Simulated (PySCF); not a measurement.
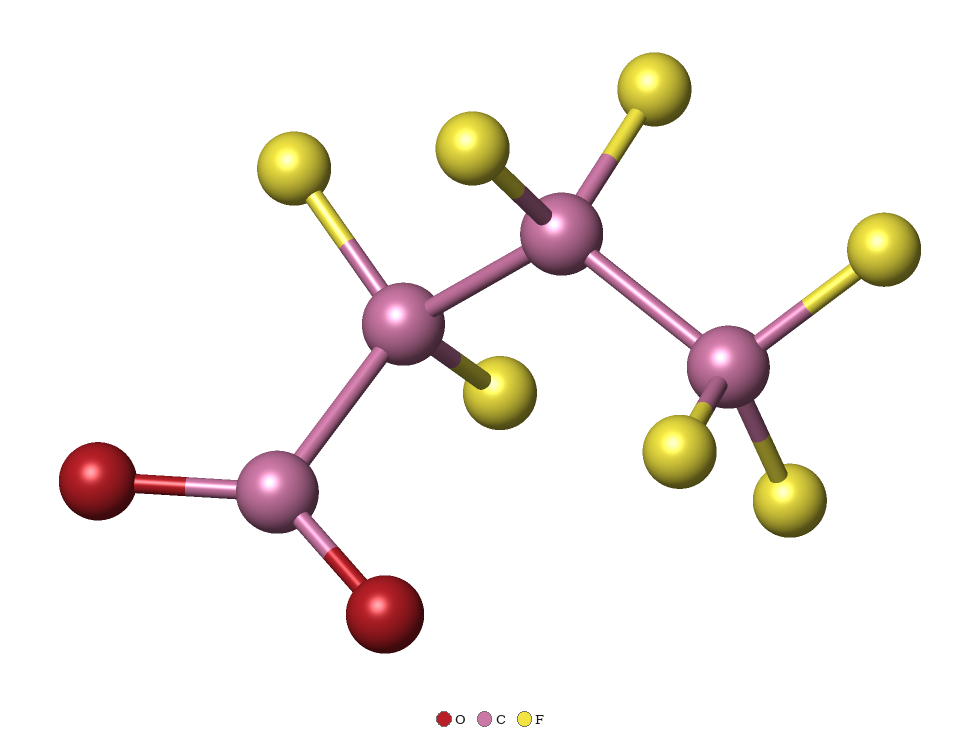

Source: calculation with PySCF.

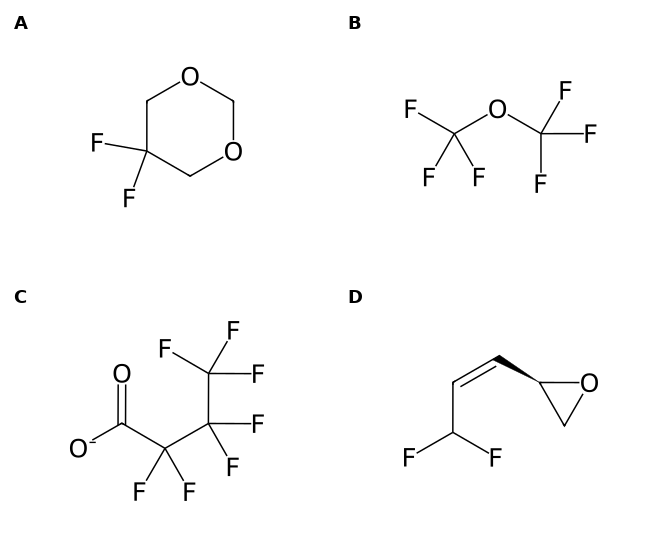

### Which structural formula matches the 3D model?

C, `O=C([O-])C(F)(F)C(F)(F)C(F)(F)F`.

Timing: 4 timed runs behind this (inputs of 9 to 14 atoms) took 33 s to 7 min of wall time each, on 1 to 2 threads of various AMD EPYC and Intel Xeon processors. The hosts were shared with other jobs, which can slow a run.
